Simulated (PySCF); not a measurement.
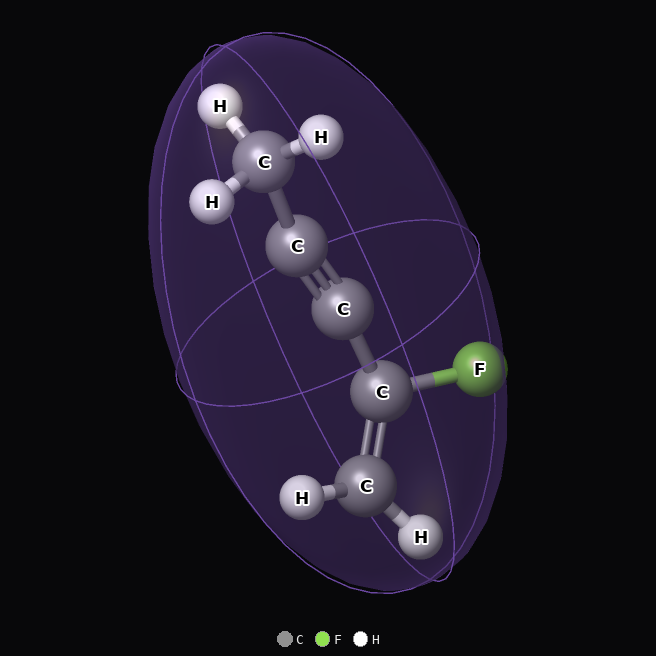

The ellipsoid shows the static dipole polarisability: its half-axes are proportional to the principal values. Geometry: a frame of a GFN2-xTB molecular-dynamics simulation, not a minimum. Computed with PBE0/def2-SVPD (PySCF 2.14.0).

### How large and how anisotropic is the polarisability?

Principal values 40.6, 51.9, 97.3 bohr³; mean 63.3 bohr³ (9.37 Å³); anisotropy 52.0 bohr³, so the longest axis is 2.39 times the shortest.

Run time: the TDDFT PBE0/def2-SVPD run behind this (11 atoms in its input) took 32 s of wall time on one thread (processor not recorded).
